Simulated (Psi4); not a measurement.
Single-point calculation, with input and output: C3H9Si

C3H9Si, multiplicity 2, computed with B3LYP/def2-SVP, UKS, dispersion D3(BJ) (Psi4 1.11).

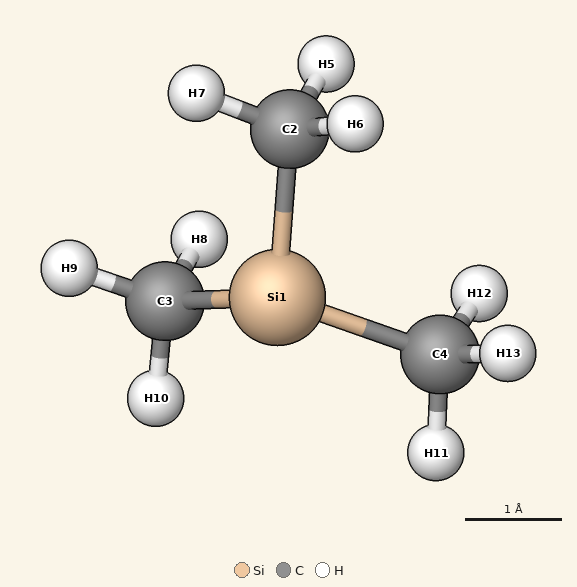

Figure 1. The input geometry (ball-and-stick view, seen at a tilt; atoms are numbered from 1 in the order of the input). Bond lengths as drawn: C–H 1.09 Å and C–Si 1.88 Å.

## Summary

- outcome: converged
- total energy: −409.066088 hartree
- dispersion energy: −0.017270 hartree
- basis functions: 105
- ⟨S²⟩: 0.751
- dipole moment: 0.51 D
- hardware: 1 thread of AMD EPYC (Zen 5), 32 GiB of memory available, shared host
- wall time: 11 s
- peak memory: 0.94 GiB

## Input (calc.dat)
```
memory 1600 MB

molecule mol {
  0 2
  Si    -0.000040     0.000030     0.000050
  C      1.621840     0.640630     0.691330
  C      0.128820    -1.849550    -0.284830
  C     -1.381400     0.350260     1.219860
  H      1.865720     0.155310     1.640370
  H      1.576460     1.718340     0.870620
  H      2.447590     0.452770    -0.000420
  H      0.343320    -2.378710     0.647710
  H      0.928170    -2.085290    -0.992750
  H     -0.803640    -2.252680    -0.689400
  H     -2.341810    -0.012860     0.843790
  H     -1.193700    -0.138250     2.179960
  H     -1.481050     1.423130     1.406160
  symmetry c1
}

set reference uks

energy("b3lyp-d3bj/def2-SVP")
```

Launched with:
```bash
psi4 -i calc.dat -o calc.out -n 1
```

## Output
```
Psi4 1.11 release

   => Loading Basis Set <=

    Name: DEF2-SVP
    Role: ORBITAL
    Keyword: BASIS

   => B3LYP-D3(BJ): Empirical Dispersion <=

        s6 =       1.000000
        s8 =       1.988900
        a1 =       0.398100
        a2 =       4.421100

         ---------------------------------------------------------
                                   SCF
                              UKS Reference
                        1 Threads,   1525 MiB Core
         ---------------------------------------------------------

  ==> Geometry <==

    Molecular point group: c1
    Full point group: C1

    Geometry (in Angstrom), charge = 0, multiplicity = 2:

       Center              X                  Y                   Z               Mass
    ------------   -----------------  -----------------  -----------------  -----------------
         SI          -0.079188040500     0.184098562170    -0.348627579179    27.976926534650
         C            1.542691959500     0.824698562170     0.342652420821    12.000000000000
         C            0.049671959500    -1.665481437830    -0.633507579179    12.000000000000
         C           -1.460548040500     0.534328562170     0.871182420821    12.000000000000
         H            1.786571959500     0.339378562170     1.291692420821     1.007825032230
         H            1.497311959500     1.902408562170     0.521942420821     1.007825032230
         H            2.368441959500     0.636838562170    -0.349097579179     1.007825032230
         H            0.264171959500    -2.194641437830     0.299032420821     1.007825032230
         H            0.849021959500    -1.901221437830    -1.341427579179     1.007825032230
         H           -0.882788040500    -2.068611437830    -1.038077579179     1.007825032230
         H           -2.420958040500     0.171208562170     0.495112420821     1.007825032230
         H           -1.272848040500     0.045818562170     1.831282420821     1.007825032230
         H           -1.560198040500     1.607198562170     1.057482420821     1.007825032230

  Running in c1 symmetry.

  Rotational constants: A =      0.18454  B =      0.18452  C =      0.10575 [cm^-1]
  Rotational constants: A =   5532.34397  B =   5531.69959  C =   3170.27311 [MHz]
  Nuclear repulsion =  165.433100639412800

  Charge       = 0
  Multiplicity = 2
  Electrons    = 41
  Nalpha       = 21
  Nbeta        = 20

  ==> Algorithm <==

  SCF Algorithm Type is DF.
  DIIS enabled.
  MOM disabled.
  Fractional occupation disabled.
  Guess Type is SAD.
  Energy threshold   = 1.00e-06
  Density threshold  = 1.00e-06
  Integral threshold = 1.00e-12

  ==> Primary Basis <==

  Basis Set: DEF2-SVP
    Blend: DEF2-SVP
    Number of shells: 53
    Number of basis functions: 105
    Number of Cartesian functions: 109
    Spherical Harmonics?: true
    Max angular momentum: 2

  ==> DFT Potential <==

   => LibXC <=

    Version 7.1.2

   => Composite Functional: B3LYP-D3BJ2B <=

    B3LYP-d3bj2b Hyb-GGA Exchange-Correlation Functional

    Deriv               =              1
    GGA                 =           TRUE
    Meta                =          FALSE

    Exchange Hybrid     =           TRUE
    MP2 Hybrid          =          FALSE

   => Exchange Functionals <=

    0.0800   Slater exchange
    0.7200         Becke 88

   => Exact (HF) Exchange <=

    0.2000               HF

   => Correlation Functionals <=

    0.1900   Vosko, Wilk & Nusair (VWN5_RPA)
    0.8100   Lee, Yang & Parr

   => LibXC Density Thresholds  <==

    XC_HYB_GGA_XC_B3LYP:  1.00E-15

   => Molecular Quadrature <=

    Radial Scheme          =       TREUTLER
    Pruning Scheme         =           NONE
    Nuclear Scheme         =       TREUTLER

    Blocking Scheme        =         OCTREE
    BS radius alpha        =              1
    Pruning alpha          =              1
    Radial Points          =             75
    Spherical Points       =            302
    Total Points           =         278700
    Total Blocks           =           2098
    Max Points             =            256
    Max Functions          =            104
    Weights Tolerance      =       1.00E-15

   => Loading Basis Set <=

    Name: (DEF2-SVP AUX)
    Role: JKFIT
    Keyword: DF_BASIS_SCF

  ==> Integral Setup <==

  DFHelper Memory: AOs need 0.046 GiB; user supplied 0.476 GiB.
  SCF_SUBTYPE=INCORE selected. In-core MEM_DF algorithm will be used.
  Using in-core AOs.

  ==> MemDFJK: Density-Fitted J/K Matrices <==

    J tasked:                   Yes
    K tasked:                   Yes
    wK tasked:                   No
    Memory [MiB]:               487
    Algorithm:                 Core
    Schwarz Cutoff:           1E-12
    Mask sparsity (%):       0.9252
    Fitting Condition:        1E-10

   => Auxiliary Basis Set <=

  Basis Set: (DEF2-SVP AUX)
    Blend: DEF2-UNIVERSAL-JKFIT
    Number of shells: 167
    Number of basis functions: 515
    Number of Cartesian functions: 602
    Spherical Harmonics?: true
    Max angular momentum: 4

  Cached 100.0% of DFT collocation blocks in 0.641 [GiB].

  Minimum eigenvalue in the overlap matrix is 4.8335635833E-03.
  Reciprocal condition number of the overlap matrix is 8.3522353060E-04.
    Using symmetric orthogonalization.

  ==> Pre-Iterations <==

  SCF Guess: Superposition of Atomic Densities via on-the-fly atomic UHF (no occupation information).

   -------------------------
    Irrep   Nso     Nmo
   -------------------------
     A        105     105
   -------------------------
    Total     105     105
   -------------------------

  ==> Iterations <==

                           Total Energy        Delta E     RMS |[F,P]|

   @DF-UKS iter SAD:  -408.34706081330313   -4.08347e+02   0.00000e+00
   @DF-UKS iter   1:  -408.46256622998533   -1.15505e-01   1.01225e-02 ADIIS/DIIS
   @DF-UKS iter   2:  -408.18674763920137    2.75819e-01   1.14376e-02 ADIIS/DIIS
   @DF-UKS iter   3:  -409.06408168075723   -8.77334e-01   5.00656e-04 ADIIS/DIIS
   @DF-UKS iter   4:  -409.06577380465302   -1.69212e-03   2.05785e-04 ADIIS/DIIS
   @DF-UKS iter   5:  -409.06608571428410   -3.11910e-04   1.61115e-05 DIIS
   @DF-UKS iter   6:  -409.06608776355944   -2.04928e-06   2.12771e-06 DIIS
   @DF-UKS iter   7:  -409.06608780785120   -4.42918e-08   8.43846e-07 DIIS
  Energy and wave function converged.

  ==> Post-Iterations <==

   Electrons on quadrature grid:
      Nalpha   =   20.9999904645 ; deviation = -9.535e-06
      Nbeta    =   19.9999917450 ; deviation = -8.255e-06
      Ntotal   =   40.9999822096 ; deviation = -1.779e-05

   @Spin Contamination Metric:   1.163605490E-03
   @S^2 Expected:                7.500000000E-01
   @S^2 Observed:                7.511636055E-01
   @S   Expected:                5.000000000E-01
   @S   Observed:                5.000000000E-01

    Orbital Energies [Eh]
    ---------------------

    Alpha Occupied:

       1A    -66.091605     2A    -10.164452     3A    -10.164442
       4A    -10.164383     5A     -5.261692     6A     -3.626948
       7A     -3.621738     8A     -3.621737     9A     -0.710046
      10A     -0.673274    11A     -0.673264    12A     -0.458695
      13A     -0.417546    14A     -0.408915    15A     -0.408907
      16A     -0.393078    17A     -0.393068    18A     -0.381774
      19A     -0.305765    20A     -0.305753    21A     -0.182747

    Alpha Virtual:

      22A      0.051016    23A      0.073629    24A      0.073646
      25A      0.108549    26A      0.117607    27A      0.117619
      28A      0.140034    29A      0.140138    30A      0.155539
      31A      0.155664    32A      0.167301    33A      0.182398
      34A      0.231557    35A      0.334062    36A      0.334076
      37A      0.415284    38A      0.415295    39A      0.426589
      40A      0.501343    41A      0.542544    42A      0.542554
      43A      0.567550    44A      0.567583    45A      0.588912
      46A      0.591285    47A      0.619706    48A      0.628717
      49A      0.628830    50A      0.654668    51A      0.680855
      52A      0.680862    53A      0.681508    54A      0.690882
      55A      0.690933    56A      0.704910    57A      0.704957
      58A      0.751049    59A      0.831018    60A      0.891064
      61A      0.891094    62A      0.950836    63A      0.950882
      64A      1.182414    65A      1.219638    66A      1.219695
      67A      1.309343    68A      1.309379    69A      1.396296
      70A      1.540196    71A      1.540366    72A      1.540369
      73A      1.727807    74A      1.727845    75A      1.738732
      76A      1.782255    77A      1.782265    78A      1.801750
      79A      1.828907    80A      1.925871    81A      1.925916
      82A      1.939392    83A      1.941449    84A      1.952547
      85A      1.952571    86A      2.009798    87A      2.009841
      88A      2.230021    89A      2.276979    90A      2.276985
      91A      2.430214    92A      2.430219    93A      2.453658
      94A      2.462708    95A      2.468789    96A      2.468793
      97A      2.677301    98A      2.698273    99A      2.698285
     100A      2.913657   101A      2.929604   102A      2.929625
     103A      2.939146   104A      2.939175   105A      2.961444

    Beta Occupied:

       1A    -66.088398     2A    -10.163740     3A    -10.163730
       4A    -10.163670     5A     -5.257786     6A     -3.619422
       7A     -3.619421     8A     -3.617428     9A     -0.705489
      10A     -0.671084    11A     -0.671074    12A     -0.443506
      13A     -0.411319    14A     -0.407727    15A     -0.407719
      16A     -0.389539    17A     -0.389530    18A     -0.381126
      19A     -0.300688    20A     -0.300676

    Beta Virtual:

      21A     -0.067305    22A      0.052478    23A      0.083038
      24A      0.083050    25A      0.111232    26A      0.117978
      27A      0.117990    28A      0.148088    29A      0.148151
      30A      0.163484    31A      0.163564    32A      0.167233
      33A      0.194222    34A      0.245504    35A      0.339601
      36A      0.339614    37A      0.417963    38A      0.417975
      39A      0.455410    40A      0.510635    41A      0.551956
      42A      0.551994    43A      0.572367    44A      0.572390
      45A      0.589253    46A      0.609375    47A      0.627932
      48A      0.638797    49A      0.638912    50A      0.656807
      51A      0.686949    52A      0.686971    53A      0.693521
      54A      0.693577    55A      0.693998    56A      0.706456
      57A      0.706511    58A      0.751660    59A      0.837885
      60A      0.901151    61A      0.901181    62A      0.953112
      63A      0.953156    64A      1.183199    65A      1.223915
      66A      1.223975    67A      1.311827    68A      1.311864
      69A      1.400332    70A      1.541506    71A      1.541716
      72A      1.541719    73A      1.729164    74A      1.729203
      75A      1.740926    76A      1.783745    77A      1.783754
      78A      1.804056    79A      1.829824    80A      1.927465
      81A      1.927511    82A      1.940520    83A      1.944208
      84A      1.956144    85A      1.956169    86A      2.012625
      87A      2.012667    88A      2.232147    89A      2.279323
      90A      2.279329    91A      2.431895    92A      2.431900
      93A      2.455547    94A      2.464679    95A      2.470560
      96A      2.470565    97A      2.679220    98A      2.700263
      99A      2.700275   100A      2.915877   101A      2.930852
     102A      2.930874   103A      2.941070   104A      2.941098
     105A      2.962277

    Final Occupation by Irrep:
              A
    DOCC [    20 ]
    SOCC [     1 ]
    NA   [    21 ]
    NB   [    20 ]

  @DF-UKS Final Energy:  -409.06608780785120

   => Energetics <=

    Nuclear Repulsion Energy =            165.4331006394127996
    One-Electron Energy =                -888.9194908541271616
    Two-Electron Energy =                 347.1987766986787278
    DFT Exchange-Correlation Energy =     -32.7612040509367688
    Empirical Dispersion Energy =          -0.0172702408787923
    VV10 Nonlocal Energy =                  0.0000000000000000
    Total Energy =                       -409.0660878078512042

  UHF NO Occupations:
  HONO-2 :   19  A 1.9999334
  HONO-1 :   20  A 1.9996040
  HONO-0 :   21  A 1.0000000
  LUNO+0 :   22  A 0.0003960
  LUNO+1 :   23  A 0.0000666
  LUNO+2 :   24  A 0.0000666
  LUNO+3 :   25  A 0.0000251

Computation Completed

Properties will be evaluated at   0.000000,   0.000000,   0.000000 [a0]

Properties computed using the SCF density matrix

 Multipole Moments:

 ------------------------------------------------------------------------------------
     Multipole            Electronic (a.u.)      Nuclear  (a.u.)        Total (a.u.)
 ------------------------------------------------------------------------------------

 L = 1.  Multiply by 2.5417464519 to convert [e a0] to [Debye]
 Dipole X            :         -0.5478468            0.5876866            0.0398398
 Dipole Y            :          1.2733647           -1.3662133           -0.0928486
 Dipole Z            :         -2.4117236            2.5872604            0.1755368
 Magnitude           :                                                    0.2025370

 ------------------------------------------------------------------------------------

	total time  =         10 seconds =       0.17 minutes

    Psi4 run time: 0:00:09.79
```
